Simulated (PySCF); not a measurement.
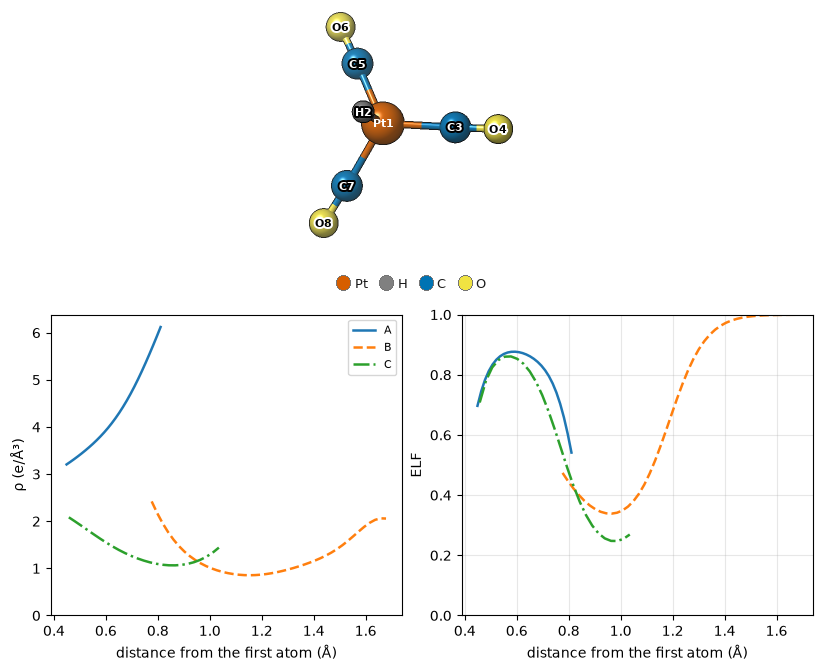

The picture shows: C3HO3Pt (SMILES [H][Pt-](<-[C-]#[O+])(<-[C-]#[O+])<-[C-]#[O+]) (charge −1). Electron density and electron localisation function along straight lines between neighbouring atoms. The curves leave out the atomic cores. The structure is drawn too.

Geometry: PBE0-D3(BJ)/def2-SVP; core potentials replace the inner electrons of Pt.

All numbers below come from CAM-B3LYP/def2-SVPD, SCF density, gas phase, scalar-relativistic core potentials on the heavy atoms (PySCF).

```xyz
8

Pt    0.0308   -0.0134    0.0776
H     0.0851   -0.0206    1.7552
C     1.9190    0.0056   -0.3097
O     3.0691    0.0170   -0.4455
C    -0.9503    1.6152   -0.2356
O    -1.5543    2.5978   -0.3379
C    -0.9343   -1.6489   -0.2413
O    -1.5268   -2.6382   -0.3465
```

> Which curve belongs to which contact (C–O, C–Pt and Pt–H)? The first atom named is at distance zero.

Curve A: C–O (1.16 Å): ρ at the midpoint is about 3.8 e/Å³; the ELF peaks at about 0.90 between the atoms (a short, multiple covalent bond). Curve B: Pt–H (1.68 Å): ρ at the midpoint is about 1.8 e/Å³; the ELF climbs to about 1 towards the hydrogen. Curve C: C–Pt (1.93 Å): ρ is about 1.2 e/Å³ halfway; the ELF peaks at about 0.85 in the valence shell of C, 0.6 Å from its nucleus, and drops to about 0.25 between the two atoms.

Cost: the TDDFT CAM-B3LYP/def2-SVPD run behind this (8 atoms in its input) took 40 s on one thread of Arm Neoverse V2, with a peak memory of 0.89 GiB. The host was shared, so the time is rough.
